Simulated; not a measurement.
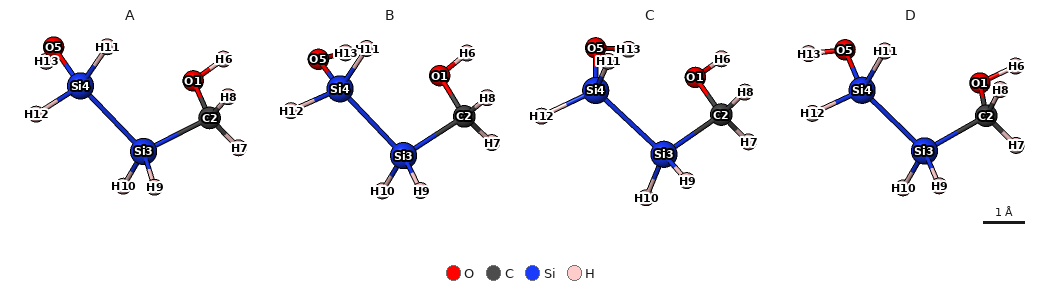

4 geometries from one relaxation of CH₈O₂Si₂, in shuffled order. A ball-and-stick model, seen at a tilt.

The run was meant to prepare an end point of a later path (torsion) calculation, from a guessed geometry; whether the relaxed structure still is that end point isn't judged here.

The calculation used RKS CAM-B3LYP-D4/6-31G. (no spin polarisation; force threshold 0.015 eV/Å; at most 40 steps)

> Put them in the order of the run, from the start to the converged end.

D, A, B, C. They are steps 0, 7, 13, 28, at +78.2 kJ/mol, +25.7 kJ/mol, +7.54 kJ/mol relative to the last. After 27 accepted moves (28 points after the start) the energy has fallen by 78.2 kJ/mol. The largest force component goes from 2.3 to 0.015 eV/Å. The line search rejected the trial step at point 6 of the run, counted from 0. The largest move after the best rigid fit is that of H13, 2.00 Å. Largest moves by element: H 2.00 Å, O 0.66 Å, Si 0.20 Å, C 0.14 Å. Near-neighbour distances that change, for instance: Si3–Si4 2.234 → 2.362 Å, C2–Si3 1.871 → 1.934 Å, Si4–H12 1.445 → 1.497 Å, Si4–H11 1.539 → 1.504 Å. Bond angles that change, for instance: O1–C2–Si3 116.3° → 106.3°, C2–O1–H6 103.2° → 112.0°, O5–Si4–H11 103.6° → 112.1°. Among other motions, groups turn about Si4–O5 by about 125°, Si3–Si4 by about 25°, C2–Si3 by about 20°. Cost: 4.7 min on 1 thread of Arm Neoverse N1, on a shared host, peak memory 0.19 GiB.
